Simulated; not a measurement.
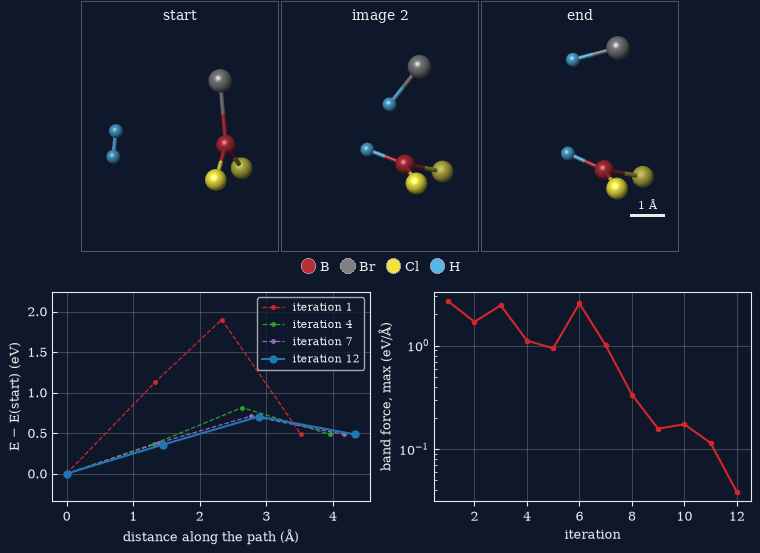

NEB run on BH2BrCl2, made up of BBrCl2 and H2. Images are numbered from 0 (start) to 3 (end). The plot follows the band through its iterations. The picture is a ball-and-stick view, seen at a tilt.

These are results of RKS PBE/def2-SVP, not measurements.

Input file:
```yaml
crystal:
  periodic: [false, false, false]
  atoms:
    - { symbol: B, position_ang: [0.990429, -0.514307, 0.232727] }
    - { symbol: Br, position_ang: [1.770843, 1.150539, -0.306864] }
    - { symbol: Cl, position_ang: [0.726011, -1.781474, -0.947232] }
    - { symbol: Cl, position_ang: [0.543223, -0.770614, 1.906808] }
    - { symbol: H, position_ang: [-1.795418, 1.252315, -0.555809] }
    - { symbol: H, position_ang: [-2.235087, 0.663443, -0.329629] }
basis:
  gaussian: { orbitals: def2-SVP }
hamiltonian:
  xc: pbe
neb:
  order_check: false
  images: 2
  f_tol: 0.05
  max_iterations: 60
  climbing: false
  final_atoms:
    - { symbol: B, position_ang: [-0.18467521, -1.03857655, 0.35789888] }
    - { symbol: Br, position_ang: [0.88310741, 2.30884236, -0.76949721] }
    - { symbol: Cl, position_ang: [0.60492266, -1.99570571, -0.87381504] }
    - { symbol: Cl, position_ang: [0.44443148, -0.98034855, 1.98808824] }
    - { symbol: H, position_ang: [-0.54345305, 2.14972553, -0.79245596] }
    - { symbol: H, position_ang: [-1.20433228, -0.44403508, 0.08978208] }
  initial_path:
    images:
      - { positions_ang: [[0.990429, -0.514307, 0.232727], [1.770843, 1.150539, -0.306864], [0.726011, -1.781474, -0.947232], [0.543223, -0.770614, 1.906808], [-1.795418, 1.252315, -0.555809], [-2.235087, 0.663443, -0.329629]] }
      - { positions_ang: [[0.43438277, -0.49358395, 0.19683018], [1.33064664, 1.44631293, -0.43430232], [0.53223151, -1.71979556, -0.98497501], [0.3637623, -0.70552396, 1.88691626], [-1.13868105, 1.12304229, -0.46394572], [-1.52234118, 0.34945025, -0.20052239]] }
      - { positions_ang: [[0.04268137, -0.66834047, 0.23855414], [1.03473478, 1.83241405, -0.58851339], [0.49186873, -1.79120613, -0.96050269], [0.33083179, -0.77543547, 1.91400967], [-0.7213594, 1.42217913, -0.54282804], [-1.17875627, -0.01970911, -0.06071869]] }
      - { positions_ang: [[-0.18467521, -1.03857655, 0.35789888], [0.88310741, 2.30884236, -0.76949721], [0.60492266, -1.99570571, -0.87381504], [0.44443148, -0.98034855, 1.98808824], [-0.54345305, 2.14972553, -0.79245596], [-1.20433228, -0.44403508, 0.08978208]] }
```

Command:
```bash
dft run input.yaml --threads 2 --pin off --max-ram 3072MiB --backend cpu --events-out ev --progress --plain --runs-dir out
```

Q: Judge this run.

A: The run is converged, with reservations. The band converged in 12 iterations. The largest component of the band force went from 2.7 to 0.039 eV/Å. No image climbed, so unless symmetry puts the highest image on the saddle point, the true maximum along this path can be higher. So few images resolve the path coarsely. The first iteration put the highest image at 1.90 eV. Forward barrier 0.70 eV, backward barrier 0.22 eV, with image 2 at the top; the reaction energy is +0.48 eV.

Limits of the set-up: the start holds two separate molecules, 3.4 Å apart at their closest, whose relative position is a soft coordinate and is computed without a dispersion correction.

Time and hardware: the PBE/def2-SVP path search behind this (6 atoms in its input) took 37 s (wall time) on 2 threads of Arm Neoverse V1, with a peak memory of 0.13 GiB. The host was shared with other jobs. The program was a development build.
